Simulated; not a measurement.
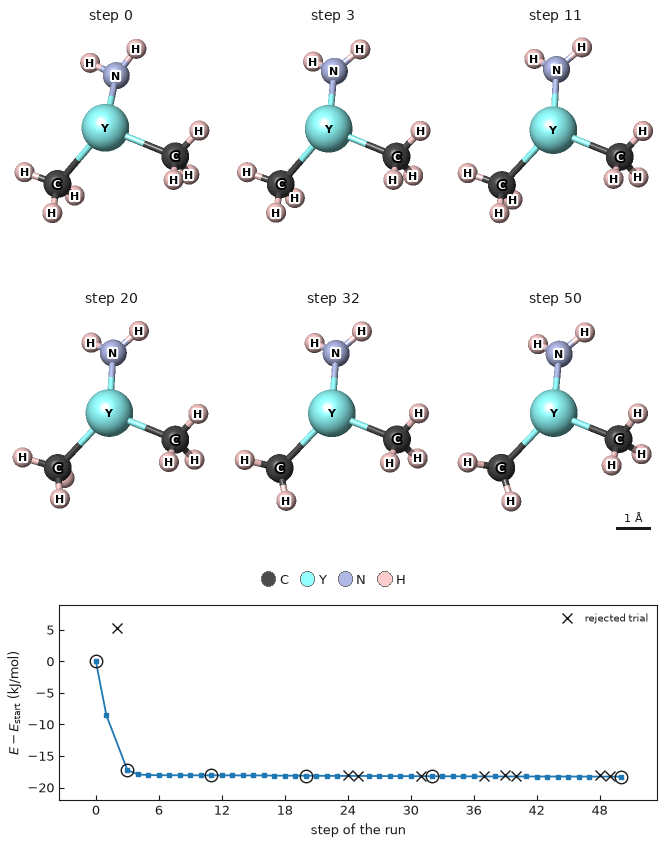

Frames of a relaxation of C$_{2}$H$_{8}$NY, marked on the history of the run. A ball-and-stick model, seen at a tilt.

The start comes from GFN2-xTB.

These are results of RKS PBE0-D4/def2-TZVP, not measurements. Settings: force threshold 0.005 eV/Å; at most 150 steps.

Describe the path.

Answer. The largest moves after the best rigid fit, 0.74 Å, are those of H atoms. Largest moves by element: H 0.74 Å, Y 0.31 Å, N 0.14 Å, C 0.05 Å. Some distances before and after: N–Y 2.179 → 2.132 Å, C–Y 2.391 → 2.363 Å, H–N 1.023 → 1.014 Å, C–H 1.093 → 1.100 Å. Bond angles that change, for instance: C–Y–N 109.7° → 118.1°, Y–C–H 104.7° → 112.1°, Y–N–H 120.8° → 126.8°. Over 41 accepted moves (50 points after the start) the energy falls by 18.3 kJ/mol. Largest force component: 0.91 eV/Å at the start, 0.0016 eV/Å at the end. The line search rejected the trial steps at points 2, 24, 25, 31, 37, 39, 40, 48 and more of the run, counted from 0. The forces were under the threshold at step 17 (counted from 0), but the run went on from there. From step 0 to 3: the N atom moves most (0.24 Å), energy −17.2 kJ/mol. From step 3 to 11: the Y atom moves most (0.18 Å), energy −0.84 kJ/mol. From step 11 to 20: an H atom moves most (0.20 Å), energy −0.06 kJ/mol. From step 20 to 32: an H atom moves most (0.25 Å), energy −0.08 kJ/mol. From step 32 to 50: H atoms move most (0.19 Å), energy −0.06 kJ/mol.

Cost: a run of the PBE0-D4/def2-TZVP relaxation behind this (12 atoms in its input) took 2.3 min on 4 threads of Arm Neoverse V1. Command: `dft run in.yaml --threads 4 --pin off --events-out ev --progress --plain --max-ram 10444MiB`. The host was shared, so the time is rough. The program was a development build.
